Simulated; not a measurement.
Run report: GaBrClF (charge −1), single-point calculation

The run: single-point calculation of GaBrClF, charge −1, multiplicity 2. Method and program: CCSD/3-21G, UHF.

The geometry is that of the parent species in another charge or spin state. The geometry comes from this level: PBE0-D4/def2-TZVP.

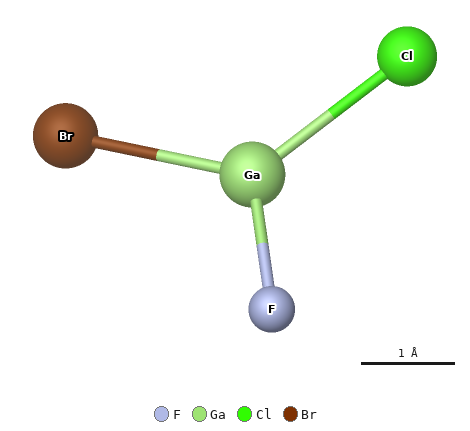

Figure 1. The structure (ball-and-stick view, seen at a tilt). Sticks mark near contacts. Bond lengths as drawn: Br–Ga 2.25 Å, Cl–Ga 2.11 Å and F–Ga 1.73 Å.

The input
```yaml
basis:
  gaussian: {orbitals: 3-21G.json}
crystal:
  periodic: [false, false, false]
  atoms:
    - {symbol: F, position_ang: [-1.168700, -0.639800, 1.230800]}
    - {symbol: Ga, position_ang: [-0.032500, -0.039300, 0.065300]}
    - {symbol: Cl, position_ang: [1.990300, -0.577100, 0.310100]}
    - {symbol: Br, position_ang: [-0.789000, 1.256300, -1.606200]}
magnetization: {spin_polarized: true, initial_magnetization: 1}
correlation: {method: ccsd, frozen_orbitals: {Br: 9, Cl: 5, F: 1, Ga: 9}}
total_charge: -1
scf: {omitted_lower_state_checks: [cluster_reference, increment]}
```

Machine: 1 thread of Arm Neoverse N1, 98 GiB of memory available, shared host.

Run as:
```bash
dft run run.yaml --threads 1 --pin off --max-ram 2610MiB --events-out events.jsonl --progress --plain --runs-dir runs
```

Output
```
Functional definition: HF
  name "HF"
  exchange = exact_x
  correlation = 0
these checks for a lower state are left out or cut short: cluster_reference, increment
626 factors; integrals over basis functions are off by at most 2.6e-4 eV
mean field evaluation 1: about -136879.8296 eV, gradient 1.0e1 eV
mean field evaluation 2: about -136879.8491 eV, gradient 1.0e1 eV
mean field evaluation 4: about -136880.6111 eV, gradient 1.0e0 eV
mean field evaluation 8: about -136880.6273 eV, gradient 5.0e-3 eV
mean field evaluation 16: about -136880.6273 eV, gradient 2.6e-4 eV
mean field evaluation 32: about -136880.6340 eV, gradient 1.6e-6 eV
mean field -136880.63402358 eV, -5030.2705193405 hartree, gradient 1.6e-6 eV, S^2 0.755303; 4 other end points of the search recorded, 0 dependent functions left out
24 core orbitals not correlated: weight in the atoms' cores, before any rotation towards them, 1.000 or more for the frozen orbitals, at most 0.000 for the correlated occupied ones
reference -136880.63402358 eV, -5030.2705193405 hartree; 23, 22 occupied and 21, 22 virtual orbitals, 626 factors
second order -6.24171216 eV of doubles, -0.00000000 eV of singles
cycle   1  -6.33619252 eV  change   -9.4e-2 eV  update   8.9e-2
cycle   2  -6.54203282 eV  change   -2.1e-1 eV  update   3.2e-2
cycle   3  -6.60732268 eV  change   -6.5e-2 eV  update   2.4e-2
cycle   4  -6.61218974 eV  change   -4.9e-3 eV  update   1.6e-2
cycle   5  -6.61212088 eV  change    6.9e-5 eV  update   1.4e-2
cycle   6  -6.62799884 eV  change   -1.6e-2 eV  update   1.2e-2
cycle   7  -6.64554763 eV  change   -1.8e-2 eV  update   7.7e-3
cycle   8  -6.64656036 eV  change   -1.0e-3 eV  update   3.1e-3
cycle   9  -6.64780829 eV  change   -1.2e-3 eV  update   1.1e-3
cycle  10  -6.64773929 eV  change    6.9e-5 eV  update   3.6e-4
cycle  11  -6.64772392 eV  change    1.5e-5 eV  update   1.5e-4
cycle  12  -6.64775946 eV  change   -3.6e-5 eV  update   5.4e-5
Total energy: -136887.28178304 eV, -5030.5148199944 hartree
Checks for a lower state left out: cluster_reference, increment
```

Summary

| quantity | value |
| --- | --- |
| outcome | converged |
| total energy | −5030.514820 hartree |
| SCF energy | −5030.270519 hartree |
| MP2 energy | −5030.499898 hartree |
| CCSD energy | −5030.514820 hartree |
| correlation energy | −0.244301 hartree |
| basis functions | 68 |
| T1 diagnostic | 0.039 |
| ⟨S²⟩ | 0.755 |
| SCF solution under orbital rotations | stable |
| wall time | 20 s |
| peak memory | 0.21 GiB |
